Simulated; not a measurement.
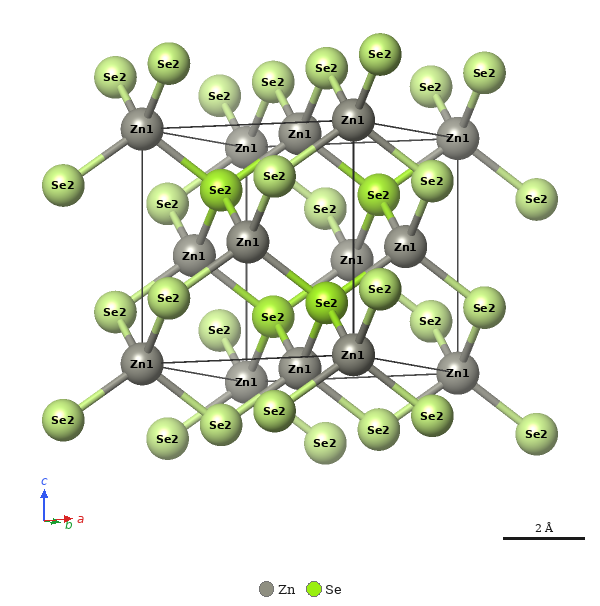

**Figure 1.** The structure (ball-and-stick view of the cell 4 times as large as that of the calculation, set on its symmetry axes, seen at an oblique angle; neighbours outside the cell are drawn fainter; atoms are numbered from 1 in the order of the input). Near neighbours in the crystal (not all of them lie inside the picture): Zn has 4 Se at 2.55 Å; Se has 4 Zn at 2.55 Å.

ZnSe: single-point calculation

ZnSe (F-43m, 2 atoms in the cell), computed with DFT, PBE, plane waves, PAW, no spin polarisation.

The structure was built on a prototype by a generator. The geometry comes from this level: r2SCAN (a point of a series of volumes). It belongs to a series of runs on one base structure; here: volume +12%. Figures and captions count atoms from 1; the log counts them from 0 in places.

### The input
```yaml
crystal:
  lattice:
    - [0.0, 2.9414655365, 2.9414655365]
    - [2.9414655365, 0.0, 2.9414655365]
    - [2.9414655365, 2.9414655365, 0.0]
  atoms:
    - { symbol: Zn, position: [0.0, 0.0, 0.0] }
    - { symbol: Se, position: [0.25, 0.25, 0.25] }
kpoints:
  mp_grid: { grid: [4, 4, 4] }
hamiltonian:
  xc: pbe
scf:
  occupations: { method: fermi_dirac, width: 0.02 }
  n_extra_bands: 4
output:
  forces: true
  stress: true
  eigenvalues: true
basis:
  ecutwfc: 260
```

Machine: 2 threads of Arm Neoverse V2, 24 GiB of memory available, shared host.

Command:
```bash
dft run input.yaml --threads 2 --pin off --max-ram 3686MiB --backend cpu --events-out ev --progress --plain --runs-dir out
```

### The program's output
```
Warning: basis.ecutwfc = 260 eV is below the records' recommended 420 eV, and the density's cutoff is lower with it unless basis.ecutrho_ratio is high enough to keep the records' density cutoff: compare with a run at a higher cutoff
scf.n_extra_bands = 4 over 14 filled bands (N_el = 28.0): the run solves 18 bands
Engine: dft, aarch64-unknown-linux-gnu
Pseudopotentials: kind: paw
Pseudopotential: Zn, paw, valence charge 12, recommended cutoff 420 eV (normal), Zn.paw
Pseudopotential: Se, paw, valence charge 16, recommended cutoff 420 eV (normal), Se.paw
Functional definition: PBE
  parameter kappa = 0.804
  parameter beta = 0.06672455060314922
  exchange = pbe_x(kappa = kappa, mu = beta*pi^2/3)
  correlation = pbe_c(beta = beta)
Crystal: 2 atoms, lattice volume = 50.900 Å³
Basis set: ecut = 260 eV, 531 PW (Γ), exchange–correlation on 48×48×48 points (8 copies of the dense FFT grid, shifted against one another)
Bands: 18, of which v1, the nominal top of the filled ones, is band 14 counted from 1 (13 counted from 0)
Symmetry: 24 space group operations
Space group: F-43m (ITA 216), of the structure as read, at distance tolerance 3.7e-5 Å
k-points: 8 of 64 (time reversal used)
Non-local potential: Zn, projectors of the file, l = 0: 2, l = 1: 2, l = 2: 3, l = 3: 1
Non-local potential: Se, projectors of the file, l = 0: 2, l = 1: 2, l = 2: 3, l = 3: 1
PAW form: soft (Blöchl's): semilocal exchange-correlation on the pseudo side does not see the compensation charge
PAW one-centre angular grid: Zn, 590 points (default); XC on 64 Gauss nodes
PAW one-centre angular grid: Se, 590 points (default); XC on 64 Gauss nodes
Initial density: superposition of atomic densities (neutral atoms: chi_scale 0, normalization atom), corrected by the library's trained network
Initial wavefunctions: pseudopotential atomic-orbital guess
Functional: x = pbe(κ = 0.804, μ = 0.2195149727645171), c = pbe(β = 0.06672455060314922)
SCF iter   1: F=—  HF=-8788.562733 eV  |F-HF|=—  |Δ(HF+E_count)|=         —  Δρ=7.80e-3  dr2=1.39e-2  ethr=1.77e-3  ⟨swp⟩=5.4  Hψ=634  notcnv=0
preconditioner: auto → none  [insulator: Δε(μ)=0.847 eV  Ē_g=11.363 eV  σ=0.020 eV  W_gap=1.00  n_scr=14 (ndim 8)  ℏωp=22.1 eV  f_vac=0.147  D(μ)=0.00/eV (n_scr^D=0)  ε∞_Penn≈4.8]
SCF iter   2: F=—  HF=-8788.467723 eV  |F-HF|=—  |Δ(HF+E_count)|=   9.50e-2  Δρ=1.46e-2  dr2=6.47e-2  ethr=4.98e-5  ⟨swp⟩=2.0  Hψ=352  notcnv=0
SCF iter   3: F=—  HF=-8788.456184 eV  |F-HF|=—  |Δ(HF+E_count)|=   1.15e-2  Δρ=1.83e-3  dr2=2.21e-3  ethr=4.98e-5  ⟨swp⟩=2.1  Hψ=305  notcnv=0
SCF iter   4: F=—  HF=-8788.454183 eV  |F-HF|=—  |Δ(HF+E_count)|=   2.00e-3  Δρ=1.25e-3  dr2=7.52e-4  ethr=7.88e-6  ⟨swp⟩=2.0  Hψ=248  notcnv=0
SCF iter   5: F=—  HF=-8788.453968 eV  |F-HF|=—  |Δ(HF+E_count)|=   2.15e-4  Δρ=2.28e-4  dr2=1.83e-5  ethr=2.69e-6  ⟨swp⟩=2.5  Hψ=236  notcnv=0
SCF iter   6: F=—  HF=-8788.453972 eV  |F-HF|=—  |Δ(HF+E_count)|=   4.03e-6  Δρ=2.54e-5  dr2=1.54e-7  ethr=6.54e-8  ⟨swp⟩=2.2  Hψ=258  notcnv=0
SCF iter   7: F=-8788.453972 eV  HF=-8788.453972 eV  |F-HF|=1.48e-9  |Δ(HF+E_count)|=   7.63e-9  Δρ=2.84e-6  dr2=2.93e-9  ethr=3.57e-10  ⟨swp⟩=4.9  Hψ=547  notcnv=0
SCF 1 converged in 7 iterations: F = -8788.453972 eV  dr2 = 2.93e-9
  greatest PAW one-centre occupation: 0.999 electrons in one spin orbital (limit 2), on the Se atom at site 1 (counted from 0), in its partial waves of l = 2
SCF converged after 7 iterations
Free energy (F): -8788.453972 eV
Harris-Foulkes:  -8788.453972 eV  (|F-HF|=1.48e-9)
Internal energy: -8788.453972 eV  (E = F + TS)
E sigma→0 (E₀):  -8788.453972 eV
Fermi energy:    5.754907 eV
--- Per-component energies (eV) ---
  E_band       = -425.413787
  E_kinetic    = 248.856210
  E_local      = -4567.797399  (includes V_loc(G=0)·N_el)
  E_nonlocal   = 39.201760
  E_hartree    = 2111.584109
  E_xc         = -239.831982
  E_vxc        = -148.013238  (∫ρ·V_xc dr)
  E_paw        = -3759.076164  (= ΣΔE_a)
  E_vpaw       = -220.789407  (= ΣTr[D̂ρ^β])
  E_aug_tail   = -0.041474  (compensation charges beyond the density's cutoff)
  E_ewald      = -2621.349032
  E_smearing   = -0.000000  (= −TS)
  E_closure    = -0.000000  (closes the sum)
  Σ components = -8788.453972   (vs F -8788.453972, Δ=0.00e0)
--- Forces (eV/Å), atoms counted from 1 ---
  atom   1  Zn     0.00000000    -0.00000000    -0.00000000
  atom   2  Se    -0.00000000     0.00000000     0.00000000
  max |Σ_I F_I| component: 2.13e-16 eV/Å
--- Stress (GPa, compression-positive) ---
       -3.576261      -0.000000       0.000000
        0.000000      -3.576261       0.000000
       -0.000000       0.000000      -3.576261
  P = ⅓ Tr σ = -3.5763 GPa (-35.763 kbar)
--- Band table (eV; the first three rows and the last of 8) ---
  k-point 0: bands = ["-41.8715", "-41.8715", "-41.8715", "-41.8663", "-41.8663", "-7.2623", "-1.4697", "-1.4697", "-1.4697", "-1.2300", "-1.2300", "5.2949", "5.2949", "5.2949", "6.1929", "11.1856", "11.1856", "11.1856"]
  k-point 1: bands = ["-41.8576", "-41.8576", "-41.8544", "-41.8485", "-41.8485", "-6.9774", "-1.4028", "-1.4028", "-1.3449", "-1.1861", "-1.1861", "2.5245", "4.9223", "4.9223", "7.7967", "11.6171", "11.7648", "11.7649"]
  k-point 2: bands = ["-41.8571", "-41.8571", "-41.8525", "-41.8421", "-41.8421", "-6.6557", "-1.3730", "-1.3730", "-1.1652", "-1.1652", "-1.0583", "0.7938", "4.6035", "4.6035", "7.6958", "11.7608", "11.7608", "13.5416"]
  k-point 7: bands = ["-41.8616", "-41.8610", "-41.8583", "-41.8515", "-41.8451", "-6.4510", "-1.3307", "-1.3173", "-1.2080", "-1.1983", "-0.9830", "1.1750", "2.9784", "3.1617", "10.3911", "10.8156", "12.0682", "13.0859"]
```

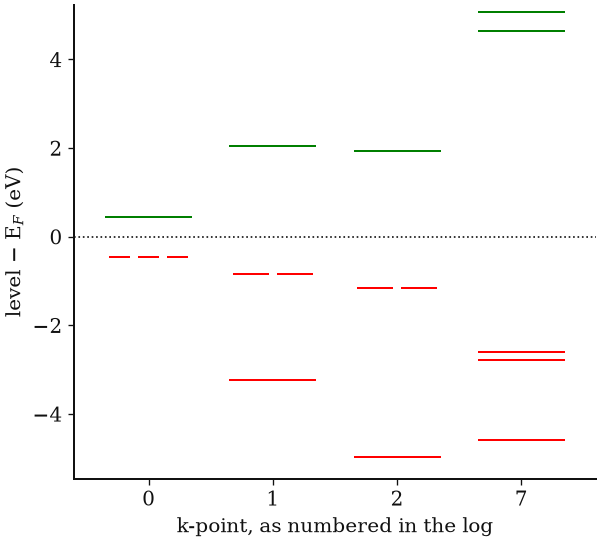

**Figure 2.** Kohn–Sham levels near the Fermi level (dotted) at the few k-points that the log prints; levels within 0.02 eV of each other stand side by side. Among these points the highest filled and lowest empty levels are 0.90 eV apart, which is the gap on the mesh.

### Results in brief

| quantity | value |
| --- | --- |
| outcome | converged |
| space group (tolerance 0.01 Å) | F-43m (216) |
| electrons treated | 28 |
| free energy | −8788.4540 eV |
| Fermi energy | 5.755 eV |
| gap on the k-point mesh | 0.90 eV |
| pressure | −3.58 GPa |
| largest force (length of the vector) | under 0.001 eV/Å |
| peak memory | 0.27 GiB |

### Remarks

The program warns: the cutoff is below the recommended one.

Timing: the PBE single point behind this (2 atoms in its input) took 0.38 s (wall time) on 2 threads of Arm Neoverse V2. The machine was shared, so the time is rough. The program was a development build.
